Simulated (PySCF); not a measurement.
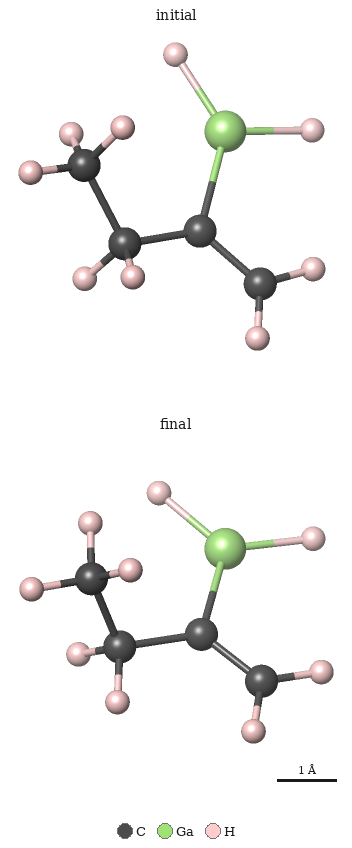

The structure of C4H9Ga before (top) and after (bottom) a relaxation, at one scale.

A ball-and-stick model, seen at a tilt.

The start comes from GFN2-xTB. Its atoms were then displaced at random by about 0.01 Å.

Level of theory: PySCF 2.14.0, density-fitted response routines, PBE0-D3(BJ)/def2-SVP geometry optimisation, gas phase. 

### What changed between the two?

The energy falls by 0.260 eV in 9 geometry steps. An H atom moves most after the best rigid fit: 0.88 Å. Largest moves by element: H 0.88 Å, Ga 0.38 Å, C 0.33 Å. Among the contacts that change: C–Ga 2.019 → 1.963 Å, C–C 1.466 → 1.506 Å, C–H 1.062 → 1.100 Å, Ga–H 1.610 → 1.573 Å. Among the angles between lasting bonds that change: C–Ga–H 131.1° → 121.6°, H–Ga–H 115.0° → 120.8°, C–C–H 118.3° → 122.2°. Among other motions, groups turn about C–C by about 40°. The run took 72 s on 1 thread of Arm Neoverse V2 (shared host).
